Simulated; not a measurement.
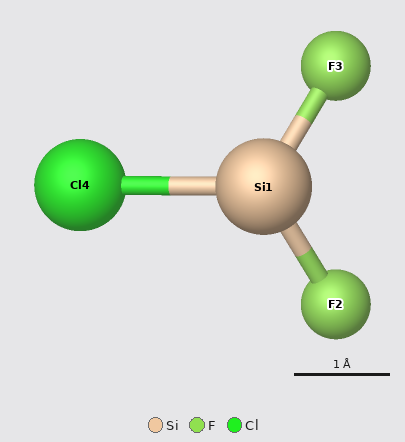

*The starting structure (ball-and-stick view, seen at a tilt; atoms are numbered from 1 in the order of the input).*

Bond lengths as drawn: Cl–Si 2.01 Å and F–Si 1.57 Å.

## Geometry relaxation of SiClF₂

SiClF₂, multiplicity 2, computed with B3LYP/def2-SVP, UKS.

Figures and captions count atoms from 1; the log counts them from 0 in places.

The input:
```yaml
crystal:
  periodic: [false, false, false]
  atoms:
    - {symbol: Si, position_ang: [0.071000, -0.092200, 0.005600]}
    - {symbol: F, position_ang: [-0.374600, -1.493300, -0.542700]}
    - {symbol: F, position_ang: [1.581700, 0.074400, -0.383900]}
    - {symbol: Cl, position_ang: [-1.055100, 1.388700, -0.742800]}
basis:
  gaussian:
    orbitals: def2-SVP
magnetization:
  spin_polarized: true
  initial_magnetization: 1
hamiltonian:
  xc: {name: B3LYP}
relax: {}
```

Command:
```bash
dft run run.yaml --threads 1 --pin off --max-ram 3480MiB --events-out events.jsonl --progress --plain --runs-dir runs
```

Output:
```
The last accepted step is kept in runs//last_step.txt (removed where the run ends without a failure and the disk answers)
Functional definition: B3LYP
  name "B3LYP"
  parameter a0 = 0.2
  parameter ax = 0.72
  parameter ac = 0.81
  exchange = (1 - a0 - ax)*slater_x + ax*b88_x + a0*exact_x
  correlation = (1 - ac)*vwn_rpa_c + ac*lyp_c
621 factors; integrals over basis functions are off by at most 3.4e-4 eV
mean field evaluation 1: about -25824.0400 eV, gradient 3.0e1 eV
mean field evaluation 2: about -25819.3343 eV, gradient 5.0e1 eV
mean field evaluation 4: about -25826.8564 eV, gradient 9.3e-1 eV
mean field evaluation 8: about -25826.8659 eV, gradient 1.2e-2 eV
mean field -25826.86591814 eV, -949.1198164133 hartree, gradient 4.5e-5 eV, S^2 0.751157; 0 other end points of the search recorded, 0 dependent functions left out
the calculation of the forces begins
reference -25826.86609956 eV, -949.1198230804 hartree; 25, 24 occupied and 39, 40 virtual orbitals, 621 factors
relax step   1: F+E_penalty+E_count = -25826.86591814 eV  Δ(F+E_penalty+E_count) = +0.000e0 eV  max|allowed force component| = 2.102e0 eV/Å  Δτ_max = 0.0000 Å  (26 SCF iters, accepted)
these checks for a lower state are left out or cut short: starts, cluster_reference, orbital_swaps, neighbouring_geometries, increment
621 factors; integrals over basis functions are off by at most 3.3e-4 eV
mean field evaluation 16: about -25826.8656 eV, gradient 4.7e0 eV
mean field -25826.97944528 eV, -949.1239884584 hartree, gradient 2.7e-5 eV, S^2 0.751389; 0 other end points of the search recorded, 0 dependent functions left out
the calculation of the forces begins
reference -25826.97962541 eV, -949.1239950783 hartree; 25, 24 occupied and 39, 40 virtual orbitals, 621 factors
relax step   2: F+E_penalty+E_count = -25826.97944528 eV  Δ(F+E_penalty+E_count) = -1.135e-1 eV  max|allowed force component| = 9.346e-1 eV/Å  Δτ_max = 0.0769 Å  (28 SCF iters, accepted)
these checks for a lower state are left out or cut short: starts, cluster_reference, orbital_swaps, neighbouring_geometries, increment
621 factors; integrals over basis functions are off by at most 3.5e-4 eV
mean field -25827.00695685 eV, -949.1249994900 hartree, gradient 5.9e-5 eV, S^2 0.751439; 0 other end points of the search recorded, 0 dependent functions left out
the calculation of the forces begins
reference -25827.00713719 eV, -949.1250061174 hartree; 25, 24 occupied and 39, 40 virtual orbitals, 621 factors
relax step   3: F+E_penalty+E_count = -25827.00695685 eV  Δ(F+E_penalty+E_count) = -2.751e-2 eV  max|allowed force component| = 1.413e-1 eV/Å  Δτ_max = 0.0353 Å  (27 SCF iters, accepted)
these checks for a lower state are left out or cut short: starts, cluster_reference, orbital_swaps, neighbouring_geometries, increment
621 factors; integrals over basis functions are off by at most 3.5e-4 eV
mean field evaluation 32: about -25827.0091 eV, gradient 5.2e-5 eV
mean field -25827.00913905 eV, -949.1250796846 hartree, gradient 5.2e-5 eV, S^2 0.751437; 0 other end points of the search recorded, 0 dependent functions left out
the calculation of the forces begins
reference -25827.00931915 eV, -949.1250863030 hartree; 25, 24 occupied and 39, 40 virtual orbitals, 621 factors
relax step   4: F+E_penalty+E_count = -25827.00913905 eV  Δ(F+E_penalty+E_count) = -2.182e-3 eV  max|allowed force component| = 5.084e-2 eV/Å  Δτ_max = 0.0116 Å  (27 SCF iters, accepted)
these checks for a lower state are left out or cut short: starts, cluster_reference, orbital_swaps, neighbouring_geometries, increment
621 factors; integrals over basis functions are off by at most 3.5e-4 eV
mean field -25827.00933651 eV, -949.1250869412 hartree, gradient 1.1e-5 eV, S^2 0.751426; 0 other end points of the search recorded, 0 dependent functions left out
the calculation of the forces begins
reference -25827.00951659 eV, -949.1250935589 hartree; 25, 24 occupied and 39, 40 virtual orbitals, 621 factors
relax step   5: F+E_penalty+E_count = -25827.00933651 eV  Δ(F+E_penalty+E_count) = -1.975e-4 eV  max|allowed force component| = 2.414e-2 eV/Å  Δτ_max = 0.0025 Å  (25 SCF iters, accepted)
these checks for a lower state are left out or cut short: starts, cluster_reference, orbital_swaps, neighbouring_geometries, increment
621 factors; integrals over basis functions are off by at most 3.5e-4 eV
mean field -25827.00941021 eV, -949.1250896496 hartree, gradient 7.5e-5 eV, S^2 0.751421; 0 other end points of the search recorded, 0 dependent functions left out
the calculation of the forces begins
reference -25827.00959031 eV, -949.1250962679 hartree; 25, 24 occupied and 39, 40 virtual orbitals, 621 factors
relax step   6: F+E_penalty+E_count = -25827.00941021 eV  Δ(F+E_penalty+E_count) = -7.370e-5 eV  max|allowed force component| = 1.396e-2 eV/Å  Δτ_max = 0.0018 Å  (21 SCF iters, accepted)
these checks for a lower state are left out or cut short: starts, cluster_reference, orbital_swaps, neighbouring_geometries, increment
621 factors; integrals over basis functions are off by at most 3.5e-4 eV
mean field -25827.00942950 eV, -949.1250903584 hartree, gradient 4.7e-5 eV, S^2 0.751421; 0 other end points of the search recorded, 0 dependent functions left out
the calculation of the forces begins
reference -25827.00960961 eV, -949.1250969771 hartree; 25, 24 occupied and 39, 40 virtual orbitals, 621 factors
relax step   7: F+E_penalty+E_count = -25827.00942950 eV  Δ(F+E_penalty+E_count) = -1.929e-5 eV  max|allowed force component| = 4.728e-3 eV/Å  Δτ_max = 0.0013 Å  (20 SCF iters, accepted)
```

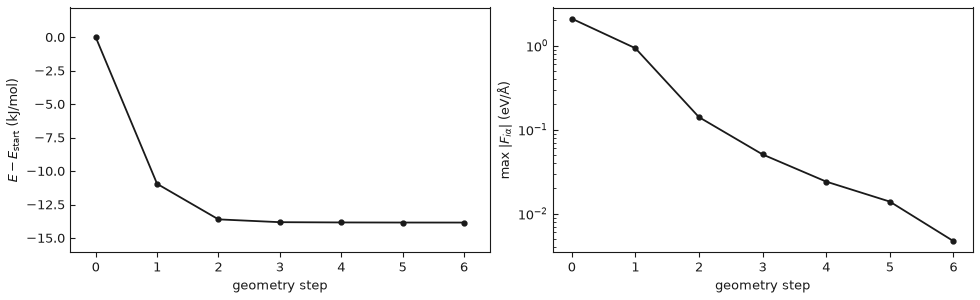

*Progress of the relaxation, step by step (the first geometry is step 0 here and step 1 in the log).*

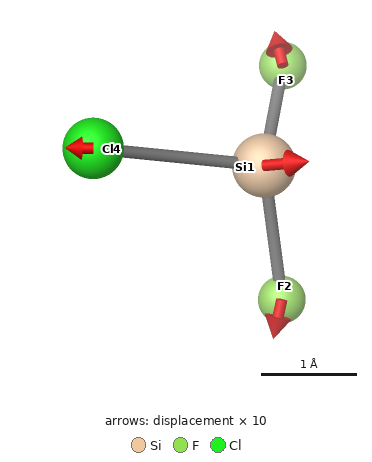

*The starting structure with the displacements as red arrows, magnified 10 times (ball-and-stick view, seen at a tilt). The two geometries are laid on each other by the best rigid fit.*

Si1 moves most after the best rigid fit: 0.054 Å. Largest moves by element: Si 0.054 Å, F 0.043 Å, Cl 0.030 Å. Distances before and after: Si1–Cl4 2.005 → 2.066 Å, Si1–F2 1.569 → 1.617 Å. Among the angles that change: F2–Si1–Cl4 111.7° → 108.9°. The energy falls by 13.8 kJ/mol in 6 geometry steps. The largest force component goes from 2.1 to 0.0047 eV/Å. (Atoms are counted from 1 in the order of the input.)

```
621 factors; integrals over basis functions are off by at most 3.5e-4 eV
mean field -25827.00942950 eV, -949.1250903584 hartree, gradient 4.7e-5 eV, S^2 0.751421; 1 other end points of the search recorded, 0 dependent functions left out
the calculation of the forces begins
reference -25827.00960961 eV, -949.1250969771 hartree; 25, 24 occupied and 39, 40 virtual orbitals, 621 factors
Total energy: -25827.00960961 eV, -949.1250969771 hartree
Atom 0 at     0.077173    -0.105256     0.057267 Å, force     0.001632    -0.002523     0.004728 eV/Å
Atom 1 at    -0.402424    -1.520791    -0.561089 Å, force    -0.001463    -0.000707    -0.001347 eV/Å
Atom 2 at     1.616219     0.096850    -0.397271 Å, force     0.001135     0.001374    -0.001138 eV/Å
Atom 3 at    -1.067969     1.406796    -0.762707 Å, force    -0.001304     0.001856    -0.002244 eV/Å
Dipole moment:    -0.068182     0.060861     0.239195 e Å
```

Trajectory as extended XYZ (Å, eV, eV/Å), 7 frames, from step=1 to step=7:
```
4
Properties=species:S:1:pos:R:3:forces:R:3 step=1 energy=-25826.86592
Si    0.0710   -0.0922    0.0056   -0.5426   0.4537   2.1022
F    -0.3746   -1.4933   -0.5427   -0.6412  -1.6551  -0.8337
F     1.5817    0.0744   -0.3839    1.8352   0.3242  -0.6355
Cl   -1.0551    1.3887   -0.7428   -0.6514   0.8772  -0.6330
4
Properties=species:S:1:pos:R:3:forces:R:3 step=2 energy=-25826.97945
Si    0.0835   -0.1152    0.0779   -0.5829   0.6928   0.2845
F    -0.3914   -1.4920   -0.5668   -0.3083  -0.8651  -0.2428
F     1.5864    0.0929   -0.4062    0.9346   0.1283  -0.1437
Cl   -1.0555    1.3919   -0.7687   -0.0434   0.0440   0.1021
4
Properties=species:S:1:pos:R:3:forces:R:3 step=3 energy=-25827.00696
Si    0.0757   -0.1026    0.0488   -0.1102   0.1217   0.1413
F    -0.3914   -1.5236   -0.5570   -0.0819  -0.0807  -0.0799
F     1.6162    0.0851   -0.3940    0.1048   0.0683  -0.0652
Cl   -1.0775    1.4186   -0.7616    0.0873  -0.1093   0.0039
4
Properties=species:S:1:pos:R:3:forces:R:3 step=4 energy=-25827.00914
Si    0.0763   -0.1045    0.0598   -0.0162   0.0250  -0.0508
F    -0.3979   -1.5204   -0.5617   -0.0260  -0.0033   0.0106
F     1.6149    0.0926   -0.3983    0.0079   0.0237   0.0132
Cl   -1.0703    1.4098   -0.7636    0.0343  -0.0455   0.0271
4
Properties=species:S:1:pos:R:3:forces:R:3 step=5 energy=-25827.00934
Si    0.0761   -0.1041    0.0588    0.0147  -0.0160  -0.0241
F    -0.3995   -1.5203   -0.5616   -0.0167   0.0042   0.0097
F     1.6152    0.0941   -0.3981   -0.0014   0.0164   0.0109
Cl   -1.0688    1.4079   -0.7629    0.0034  -0.0046   0.0035
4
Properties=species:S:1:pos:R:3:forces:R:3 step=6 energy=-25827.00941
Si    0.0766   -0.1046    0.0578    0.0114  -0.0140  -0.0029
F    -0.4012   -1.5205   -0.5613   -0.0082   0.0003   0.0028
F     1.6157    0.0958   -0.3976    0.0012   0.0078   0.0036
Cl   -1.0681    1.4070   -0.7627   -0.0044   0.0058  -0.0035
4
Properties=species:S:1:pos:R:3:forces:R:3 step=7 energy=-25827.00943
Si    0.0772   -0.1053    0.0573    0.0016  -0.0025   0.0047
F    -0.4024   -1.5208   -0.5611   -0.0015  -0.0007  -0.0013
F     1.6162    0.0969   -0.3973    0.0011   0.0014  -0.0011
Cl   -1.0680    1.4068   -0.7627   -0.0013   0.0019  -0.0022
```

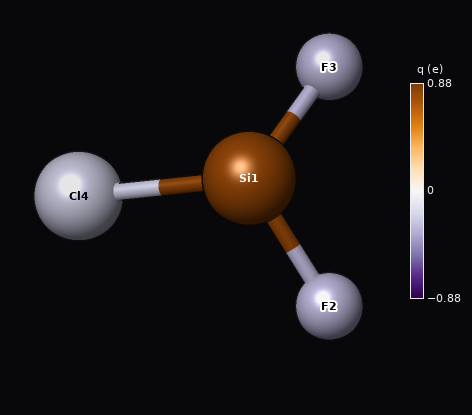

*Mulliken charges, as the colour of each atom (ball-and-stick view, seen at a tilt; atoms are numbered from 1 in the order of the input).*

By element: Si +0.84, F −0.31 and Cl −0.21 e.

Summary:

| quantity | value |
| --- | --- |
| outcome | converged |
| total energy | −949.125097 hartree |
| basis functions | 64 |
| largest force | 0.006 eV/Å |
| ⟨S²⟩ | 0.751 |
| SCF solution under orbital rotations | stable |
| dipole moment | 1.23 D |
| hardware | 1 thread of Arm Neoverse V1, 24 GiB of memory available, shared host |
| wall time | 22 s |
| peak memory | 0.16 GiB |
